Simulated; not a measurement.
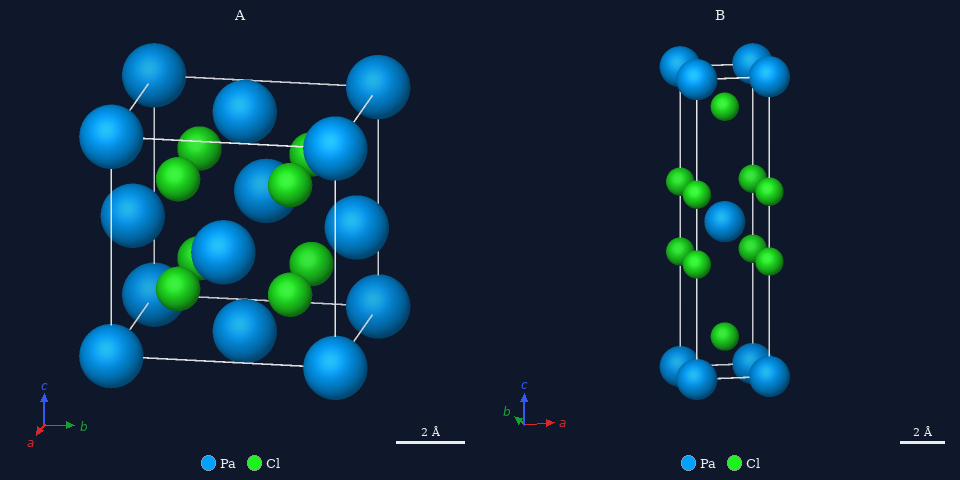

Two structures of PaCl2, each relaxed to rest (conventional cells in solid outline, small ones repeated, each panel with its own scale). Method: DFT PBE, scalar-relativistic, plane waves, PAW, with collinear spins.

**Name the structure in each panel.**

A: fluorite (CaF₂ type), Fm-3m; B: 6 atoms a cell on a body-centred tetragonal lattice, I4/mmm.

**Which of these is lowest in energy, and how far above it do the others lie?**

B, then A (+314 meV/atom), energies at zero smearing.

**Collect the results in a table.**

| panel | structure | E − E(lowest) (meV/atom) | volume (Å³/atom) | gap (eV) |
| --- | --- | --- | --- | --- |
| B | I4/mmm | 0 | 27.8 | metal |
| A | Fm-3m | 314 | 25.5 | metal |

**The same structures were relaxed again with LDA. Does the order change?**

No, every level gives the same order.

| panel | PBE (meV/atom) | LDA (meV/atom) |
| --- | --- | --- |
| B | 0 | 0 |
| A | 314 | 255 |

Some of these may be structure types tried for this composition rather than known phases, and the most stable form need not be among them. Gaps are taken on the k-mesh, the band path or extra points of each run.

Run times: 4 timed runs behind this (inputs of 3 atoms) took 7.3 s to 3.2 min of wall time each, on 2 to 4 threads of Arm Neoverse N1 (where recorded). Of these: LDA single point, 7.3 s on 4 threads; LDA fixed-volume relaxation, 72 s on 4 threads; PBE single point, 2.1 min on 2 threads. Each time covers all that its run computed. Some hosts were shared with other jobs. The program was a development build.
